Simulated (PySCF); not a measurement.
C$_{2}$H$_{3}$N$_{3}$Si

```yaml
atoms:
  - { symbol: N, position_ang: [-2.5969, -1.2988, 0.5559] }
  - { symbol: C, position_ang: [-1.6090, -0.8311, 0.2145] }
  - { symbol: Si, position_ang: [0.1301, -0.0260, 0.0895] }
  - { symbol: N, position_ang: [-0.0860, 1.3599, -0.9841] }
  - { symbol: C, position_ang: [1.5445, -1.2041, -0.2470] }
  - { symbol: N, position_ang: [2.4624, -1.8447, -0.3646] }
  - { symbol: H, position_ang: [0.4711, 0.3534, 1.4952] }
  - { symbol: H, position_ang: [-0.4892, 1.2593, -1.8775] }
  - { symbol: H, position_ang: [-0.5844, 2.1152, -0.7800] }
```

Geometry: GFN2-xTB, MD frame at 250 fs, 600 K.

Method: PBE0/pcSseg-1, SCF density, gas phase, non-relativistic in PySCF.

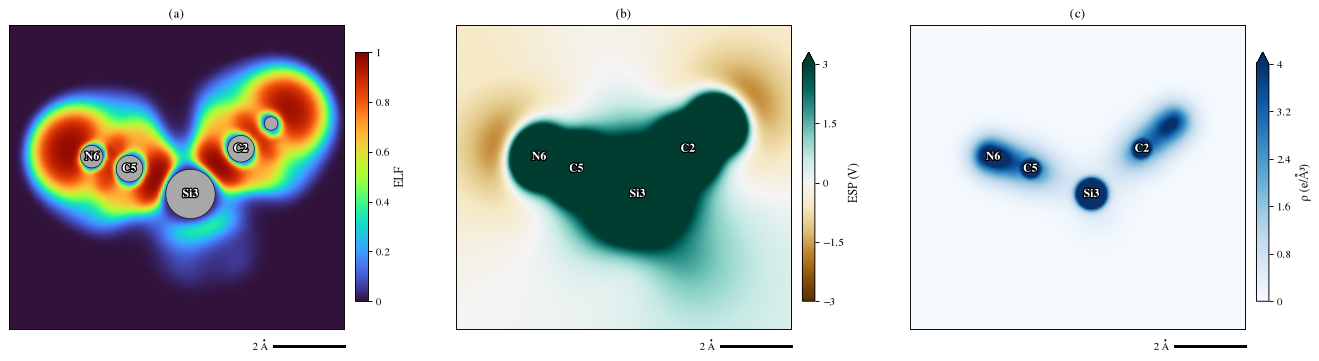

Figure 1. (a) ELF; (b) molecular electrostatic potential; (c) electron density on the plane of atoms C2, Si3 and C5. Grey discs cover the atomic cores in the ELF map.

Question: Read the bonding off the picture.

Answer:
- The section cuts through C, Si and N sites.
- C–N (1.13 Å): ρ is about 3.8 e/Å³ halfway; the ELF peaks at about 0.85 between the atoms: a short, multiple covalent bond.
- C–Si (1.87 Å): ρ is about 0.9 e/Å³ halfway; the ELF peaks at about 1 between the atoms (a covalent bond).
- C–Si (1.92 Å): the density is about 0.83 e/Å³ at the midpoint; the ELF peaks at about 1 between the atoms; localised, covalent bonding.
- The ELF also peaks beside N6 and N1, away from the bonds: lone-pair regions.
- In this plane, outside the dense part of the molecule, the potential is most negative (−1.7 V) near N6.

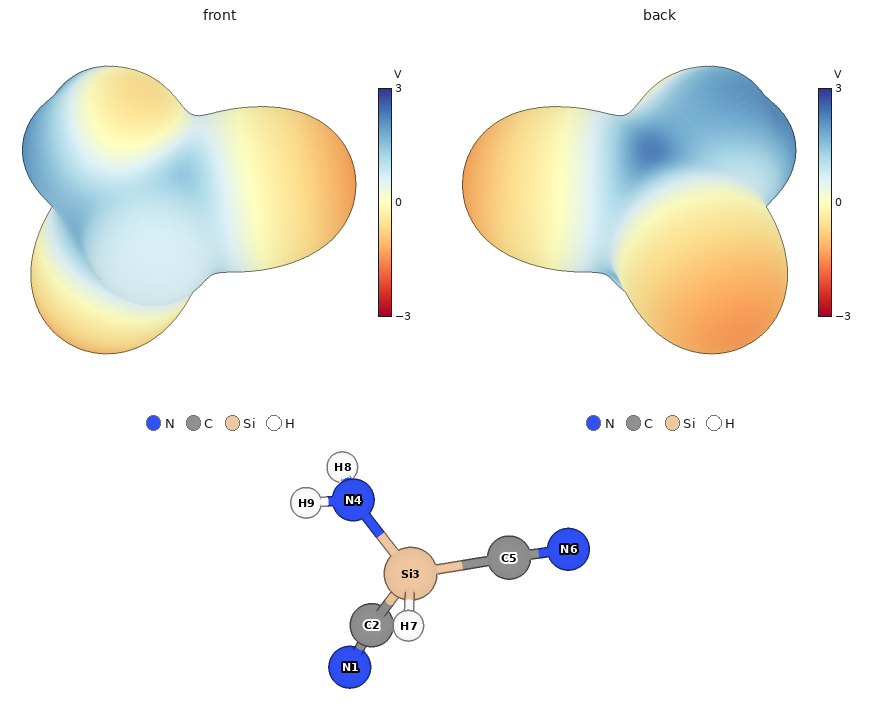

Figure 2. The electrostatic potential painted on the density surface at 0.001 e/bohr³, seen from the front and from behind; the colour scale runs from red (negative) to blue (positive). The bare structure is drawn below in the same view.

Question: Describe the electrostatic potential map.

Answer: The most negative region (about −1.4 V) lies over N1, the most positive (about +2.2 V) over Si3. N1 is a likely acceptor of a hydrogen bond.

Question: What dipole moment does the calculation give?

Answer: Its dipole moment is 3.82 D.

Time and hardware: the PBE0/pcSseg-1 NMR shielding run behind this (9 atoms in its input) took 34 s on one thread (processor not recorded).
